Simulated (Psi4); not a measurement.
Excited-state calculation of BrF

- system: BrF (bromine fluoride), SMILES FBr
- method: TDA (CAM-B3LYP)/def2-TZVP, RKS (Psi4 1.11)

The geometry comes from this level: PBE0-D4/def2-TZVP.

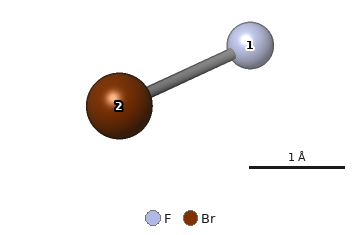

Fig. 1: The structure (ball-and-stick view, seen at an oblique angle; atoms are numbered from 1 in the order of the input).

Input file (brf.dat):
```python
memory 1600 mb

molecule mol {
  0 1
  F      0.000000     0.000000     0.023210
  Br     0.000000     0.000000     1.776730
  symmetry c1
}

set basis def2-TZVP
set puream true
set scf_type pk
set dft_radial_points 35
set dft_spherical_points 110
set save_jk true

from psi4.driver.procrouting.response.scf_response import tdscf_excitations
E, wfn = energy("cam-b3lyp", return_wfn=True)
states = tdscf_excitations(wfn, states=4, tda=True)
```

Launch command:
```bash
psi4 brf.dat brf.out -n 1
```

Output:
```
Psi4 1.11 release

   => Loading Basis Set <=

    Name: DEF2-TZVP
    Role: ORBITAL
    Keyword: BASIS

         ---------------------------------------------------------
                                   SCF
                              RKS Reference
                        1 Threads,   1525 MiB Core
         ---------------------------------------------------------

  ==> Geometry <==

    Molecular point group: c1
    Full point group: C_inf_v

    Geometry (in Angstrom), charge = 0, multiplicity = 1:

       Center              X                  Y                   Z               Mass
    ------------   -----------------  -----------------  -----------------  -----------------
         F            0.000000000000     0.000000000000    -1.413291356211    18.998403162730
         BR           0.000000000000     0.000000000000     0.340228643789    78.918337600000

  Running in c1 symmetry.

  Rotational constants: A = ************  B =      0.35804  C =      0.35804 [cm^-1]
  Rotational constants: A = ************  B =  10733.90317  C =  10733.90317 [MHz]
  Nuclear repulsion =   95.060690132447888

  Charge       = 0
  Multiplicity = 1
  Electrons    = 44
  Nalpha       = 22
  Nbeta        = 22

  ==> Algorithm <==

  SCF Algorithm Type is PK.
  DIIS enabled.
  MOM disabled.
  Fractional occupation disabled.
  Guess Type is SAD.
  Energy threshold   = 1.00e-06
  Density threshold  = 1.00e-06
  Integral threshold = 1.00e-12

  ==> Primary Basis <==

  Basis Set: DEF2-TZVP
    Blend: DEF2-TZVP
    Number of shells: 27
    Number of basis functions: 79
    Number of Cartesian functions: 91
    Spherical Harmonics?: true
    Max angular momentum: 3

  ==> DFT Potential <==

   => LibXC <=

    Version 7.1.2

   => Composite Functional: CAM-B3LYP <=

    CAM-B3LYP Hyb-GGA Exchange-Correlation Functional

    Deriv               =              1
    GGA                 =           TRUE
    Meta                =          FALSE

    Exchange Hybrid     =           TRUE
    MP2 Hybrid          =          FALSE

   => Exchange Functionals <=

    0.3500         Becke 88 [omega = 0.3300]
    0.4600   Short-range recipe for B88 functional - erf [omega = 0.3300]

   => Exact (HF) Exchange <=

    0.4600            HF,LR [omega = 0.3300]
    0.1900               HF

   => Correlation Functionals <=

    0.1900   Vosko, Wilk & Nusair (VWN5)
    0.8100   Lee, Yang & Parr

   => LibXC Density Thresholds  <==

    XC_HYB_GGA_XC_CAM_B3LYP:  1.00E-14

   => Molecular Quadrature <=

    Radial Scheme          =       TREUTLER
    Pruning Scheme         =           NONE
    Nuclear Scheme         =       TREUTLER

    Blocking Scheme        =         OCTREE
    BS radius alpha        =              1
    Pruning alpha          =              1
    Radial Points          =             35
    Spherical Points       =            110
    Total Points           =           7361
    Total Blocks           =             88
    Max Points             =            240
    Max Functions          =             78
    Weights Tolerance      =       1.00E-15

  ==> Integral Setup <==

  Using in-core PK algorithm.
   Calculation information:
      Number of atoms:                   2
      Number of AO shells:              27
      Number of primitives:             59
      Number of atomic orbitals:        91
      Number of basis functions:        79

      Integral cutoff                 1.00e-12
      Number of threads:                 1

  Performing in-core PK
  Using 14983140 doubles for integral storage.
  We computed 67425 shell quartets total.
  Whereas there are 71631 unique shell quartets.

  Computing range-separated integrals for PK
  We computed 67425 wK shell quartets total.
  Whereas there are 71631 wK unique shell quartets.

  ==> DiskJK: Disk-Based J/K Matrices <==

    J tasked:                  Yes
    K tasked:                  Yes
    wK tasked:                 Yes
    Omega:               3.300E-01
    Memory [MiB]:             1128
    Schwarz Cutoff:          1E-12

  Cached 100.0% of DFT collocation blocks in 0.015 [GiB].

  Minimum eigenvalue in the overlap matrix is 7.3143333291E-03.
  Reciprocal condition number of the overlap matrix is 1.8748824530E-03.
    Using symmetric orthogonalization.

  ==> Pre-Iterations <==

  SCF Guess: Superposition of Atomic Densities via on-the-fly atomic UHF (no occupation information).

   -------------------------
    Irrep   Nso     Nmo
   -------------------------
     A         79      79
   -------------------------
    Total      79      79
   -------------------------

  ==> Iterations <==

                        Total Energy        Delta E     RMS |[F,P]|

   @RKS iter SAD: -2672.39747504336947   -2.67240e+03   0.00000e+00
   @RKS iter   1: -2673.84295032980208   -1.44548e+00   1.77621e-02 DIIS/ADIIS
   @RKS iter   2: -2673.94667171616629   -1.03721e-01   1.42917e-02 DIIS/ADIIS
   @RKS iter   3: -2674.09240308471453   -1.45731e-01   6.28730e-04 DIIS/ADIIS
   @RKS iter   4: -2674.09274314773847   -3.40063e-04   3.76174e-04 DIIS/ADIIS
   @RKS iter   5: -2674.09298073732589   -2.37590e-04   8.35296e-05 DIIS
   @RKS iter   6: -2674.09299544234045   -1.47050e-05   1.18533e-05 DIIS
   @RKS iter   7: -2674.09299590670753   -4.64367e-07   2.24797e-06 DIIS
   @RKS iter   8: -2674.09299593634069   -2.96332e-08   6.46438e-07 DIIS
  Energy and wave function converged.

  ==> Post-Iterations <==

   Electrons on quadrature grid:
      Ntotal   =   44.0007971082 ; deviation = 7.971e-04

    Orbital Energies [Eh]
    ---------------------

    Doubly Occupied:

       1A   -483.005098     2A    -62.635637     3A    -56.456761
       4A    -56.449410     5A    -56.449410     6A    -24.788410
       7A     -8.839221     8A     -6.678051     9A     -6.654944
      10A     -6.654944    11A     -2.792348    12A     -2.785834
      13A     -2.785834    14A     -2.767591    15A     -2.767572
      16A     -1.295050    17A     -0.878031    18A     -0.576369
      19A     -0.541862    20A     -0.541862    21A     -0.377503
      22A     -0.377503

    Virtual:

      23A     -0.078972    24A      0.264120    25A      0.271336
      26A      0.271336    27A      0.330534    28A      0.330537
      29A      0.364020    30A      0.364020    31A      0.406062
      32A      0.496030    33A      0.666434    34A      0.667530
      35A      0.667530    36A      1.002815    37A      1.317203
      38A      1.319853    39A      1.319853    40A      1.355497
      41A      1.355634    42A      1.502784    43A      1.502784
      44A      1.508196    45A      1.508353    46A      1.558853
      47A      1.558853    48A      1.594392    49A      1.594392
      50A      1.596545    51A      1.974348    52A      2.054350
      53A      2.057521    54A      2.411597    55A      2.411597
      56A      2.687754    57A      3.224803    58A      3.224803
      59A      3.614153    60A      3.736318    61A      3.990880
      62A      3.990981    63A      4.033631    64A      4.033631
      65A      4.480047    66A      6.829849    67A      6.892086
      68A      6.915220    69A      6.925570    70A      6.925570
      71A      6.974835    72A      6.974835    73A      7.325912
      74A      8.300227    75A      8.301075    76A      8.466804
      77A      8.466804    78A      8.947634    79A     56.573591

    Final Occupation by Irrep:
              A
    DOCC [    22 ]
    NA   [    22 ]
    NB   [    22 ]

  @RKS Final Energy: -2674.09299593634069

   => Energetics <=

    Nuclear Repulsion Energy =             95.0606901324478883
    One-Electron Energy =               -3909.3770911819187859
    Two-Electron Energy =                1219.5455608485251560
    DFT Exchange-Correlation Energy =     -79.3221557353950999
    Empirical Dispersion Energy =           0.0000000000000000
    VV10 Nonlocal Energy =                  0.0000000000000000
    Total Energy =                      -2674.0929959363406851

Computation Completed

Properties will be evaluated at   0.000000,   0.000000,   0.000000 [a0]

Properties computed using the SCF density matrix

 Multipole Moments:

 ------------------------------------------------------------------------------------
     Multipole            Electronic (a.u.)      Nuclear  (a.u.)        Total (a.u.)
 ------------------------------------------------------------------------------------

 L = 1.  Multiply by 2.5417464519 to convert [e a0] to [Debye]
 Dipole X            :          0.0000000            0.0000000            0.0000000
 Dipole Y            :          0.0000000            0.0000000            0.0000000
 Dipole Z            :          2.1174135           -1.5337389            0.5836746
 Magnitude           :                                                    0.5836746

 ------------------------------------------------------------------------------------

	total time  =          3 seconds =       0.05 minutes

******************************************************************************************
**********                               WARNING                                **********
**********       The names of excited state variables changed between 1.5       **********
**********     and 1.6. For a quick solution, remove the symmetry specifier     **********
**********   from the variable name. For full details, see 'Notes on Psivars'   **********
**********                        in the documentation.                         **********
******************************************************************************************

         ---------------------------------------------------------
                         TDSCF excitation energies
         ---------------------------------------------------------

  ==> Options <==

     Residual threshold  : 1.0000e-04
     Initial guess       : denominators
     Reference           : RHF
     Solver type         : TDA (Davidson)

  ==> Requested Excitations <==

      4 singlet states with A symmetry

  ==> Seeking the lowest 4 singlet states with A symmetry

                         Generalized Davidson Solver

  ==> Options <==

    Max number of iterations        = 60
    Eigenvector tolerance           = 1.0000e-04
    Max number of expansion vectors = 800

  => Iterations <=
                           Max[D[value]]     Max[|R|]   # vectors
  DavidsonSolver iter   1:   2.87248e-01  7.73887e-02     16
  DavidsonSolver iter   2:   4.27624e-03  1.47705e-02     20
  DavidsonSolver iter   3:   5.89457e-05  1.16320e-03     24
  DavidsonSolver iter   4:   7.51338e-07  1.93010e-04     28
  DavidsonSolver iter   5:   9.71510e-09  2.79244e-05     30      Converged

******************************************************************************************
**********                               WARNING                                **********
**********  Length-gauge rotatory strengths are **NOT** gauge-origin invariant  **********
******************************************************************************************

                                    Excitation Energy         Total Energy        Oscillator Strength             Rotatory Strength
     #   Sym: GS->ES (Trans)        au              eV              au          au (length)    au (velocity)    au (length)    au (velocity)
    ---- -------------------- --------------- --------------- --------------- --------------- --------------- --------------- ---------------
     1        A->A (1 A)       0.13109         3.56705        -2673.96191      0.0005          0.0394         -0.0000          0.0000
     2        A->A (1 A)       0.13109         3.56705        -2673.96191      0.0005          0.0394          0.0000         -0.0000
     3        A->A (1 A)       0.28291         7.69844        -2673.81008      0.0057          0.0024          0.0000         -0.0000
     4        A->A (1 A)       0.28291         7.69844        -2673.81008      0.0057          0.0024         -0.0000          0.0000

Contributing excitations
Only contributions with abs(coeff) > 1.00e-01 will be printed:

Excited State    1 (1 A):   0.13109 au   347.58 nm f = 0.0005
  Sums of squares: Xssq =  1.000000e+00
     22a  ->  23a     0.995786 (99.159%)

Excited State    2 (1 A):   0.13109 au   347.58 nm f = 0.0005
  Sums of squares: Xssq =  1.000000e+00
     21a  ->  23a     0.995786 (99.159%)

Excited State    3 (1 A):   0.28291 au   161.05 nm f = 0.0057
  Sums of squares: Xssq =  1.000000e+00
     20a  ->  23a     0.993636 (98.731%)

Excited State    4 (1 A):   0.28291 au   161.05 nm f = 0.0057
  Sums of squares: Xssq =  1.000000e+00
     19a  ->  23a    -0.993636 (98.731%)

******************************************************************************************
**********                               WARNING                                **********
**********       The names of excited state variables changed between 1.5       **********
**********     and 1.6. For a quick solution, remove the symmetry specifier     **********
**********   from the variable name. For full details, see 'Notes on Psivars'   **********
**********                        in the documentation.                         **********
******************************************************************************************

    Psi4 run time: 0:00:07.01
```

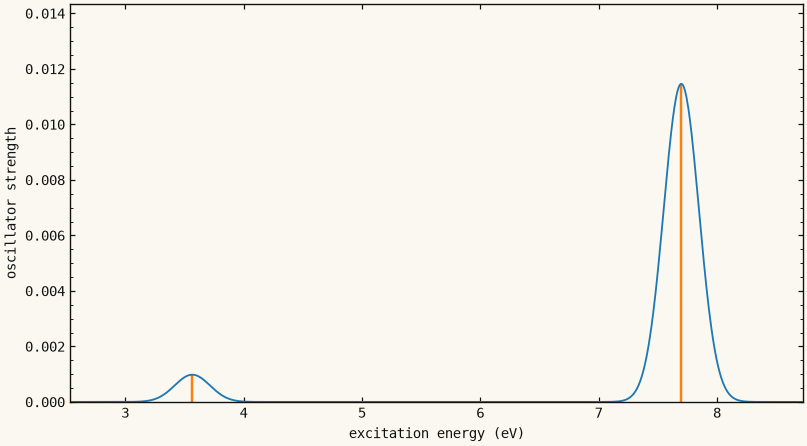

Fig. 2: Computed excitations as sticks (degenerate states added up, dark ones marked on the axis), with a Gaussian envelope of 0.35 eV full width at half maximum, scaled to the tallest. Of the 4 states the lowest lies at 3.57 eV (f = 0.000); the strongest line is at 7.70 eV, or 161 nm (f = 0.011, summed over 2 states that lie within 0.004 eV).

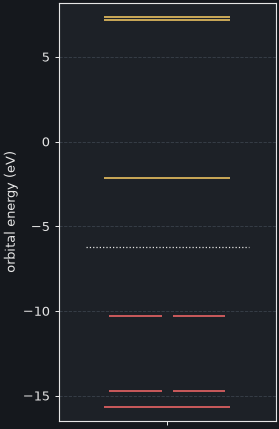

Fig. 3: Orbital energies near the frontier; the dotted line parts filled from empty levels, and levels within 0.02 eV of each other stand side by side. Highest filled −10.27 eV, lowest empty −2.15 eV, 8.12 eV apart.

Summary:

| quantity | value |
| --- | --- |
| outcome | converged |
| total energy | −2674.092996 hartree |
| basis functions | 79 |
| HOMO | −10.27 eV |
| LUMO | −2.15 eV |
| dipole moment | 1.48 D |
| lowest excitation | 3.57 eV |
| hardware | 1 thread of Intel Xeon @ 2.70GHz, 189 GiB of memory available, shared host |
| wall time | 9.6 s |
| peak memory | 0.35 GiB |
